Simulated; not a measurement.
# C10H8: the cost of one run

Computed with an electronic-structure code (the levels named in each step, unless a step's input says otherwise).

## 1. The system as given

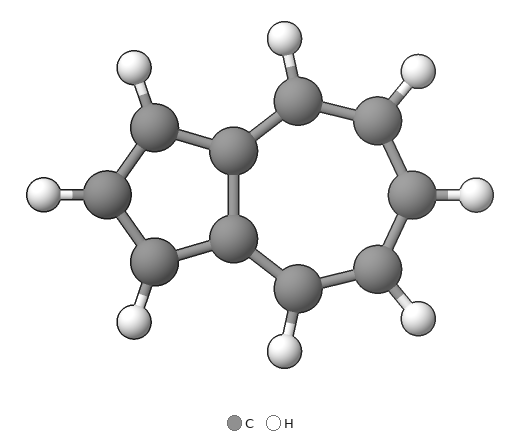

The starting structure, seen from a chosen angle (carbon grey, hydrogen white).

As a file:

```xyz
18

C    -2.4716    0.2897    0.1242
C    -1.7509    1.4616   -0.0609
C    -0.3784    1.6297   -0.1743
C     0.6147    0.6702   -0.1240
C     1.9865    0.9015   -0.2453
C     2.6583   -0.3132   -0.1433
C     1.7387   -1.3392    0.0505
C     0.4526   -0.7956    0.0682
C    -0.7249   -1.5001    0.2320
C    -2.0256   -1.0179    0.2584
H    -3.5477    0.4140    0.1733
H    -2.3423    2.3666   -0.1306
H    -0.0335    2.6479   -0.3217
H     2.4420    1.8633   -0.3959
H     3.7253   -0.4398   -0.2047
H     1.9726   -2.3819    0.1650
H    -0.6113   -2.5721    0.3554
H    -2.7997   -1.7625    0.3996
```

## 2. A rough first relaxation, PBE-D4/def2-SVP

The input, input.yaml:

```yaml
crystal:
  periodic: [false, false, false]
  atoms:
    - { symbol: C, position_ang: [-2.47155, 0.28966, 0.12416] }
    - { symbol: C, position_ang: [-1.75094, 1.46159, -0.06086] }
    - { symbol: C, position_ang: [-0.37841, 1.62973, -0.17431] }
    - { symbol: C, position_ang: [0.61474, 0.67019, -0.124] }
    - { symbol: C, position_ang: [1.98648, 0.90152, -0.24527] }
    - { symbol: C, position_ang: [2.65828, -0.31325, -0.14333] }
    - { symbol: C, position_ang: [1.73869, -1.33918, 0.05045] }
    - { symbol: C, position_ang: [0.45258, -0.79559, 0.06818] }
    - { symbol: C, position_ang: [-0.72488, -1.50011, 0.23201] }
    - { symbol: C, position_ang: [-2.02556, -1.01789, 0.25836] }
    - { symbol: H, position_ang: [-3.54766, 0.41401, 0.17332] }
    - { symbol: H, position_ang: [-2.34234, 2.3666, -0.13062] }
    - { symbol: H, position_ang: [-0.03345, 2.64786, -0.32172] }
    - { symbol: H, position_ang: [2.44198, 1.86329, -0.39588] }
    - { symbol: H, position_ang: [3.72528, -0.43984, -0.20473] }
    - { symbol: H, position_ang: [1.97255, -2.38195, 0.165] }
    - { symbol: H, position_ang: [-0.61132, -2.57211, 0.35544] }
    - { symbol: H, position_ang: [-2.79973, -1.76247, 0.39955] }
magnetization:
  spin_polarized: true
  initial_magnetization: 1
total_charge: 1
basis:
  gaussian: { orbitals: def2-SVP }
hamiltonian:
  xc: pbe
  dispersion: d4
relax:
  f_tol: 0.03
  max_steps: 200
```

Run with:

```console
dft run input.yaml --threads 8 --pin off --max-ram 22528MiB --backend cpu --events-out ev --progress --plain --runs-dir out
```

Q: Estimate wall time and peak memory on 8 threads of AMD EPYC 9R45 (Zen 5), shared host.

About 11 s, with a peak of 0.37 GiB.
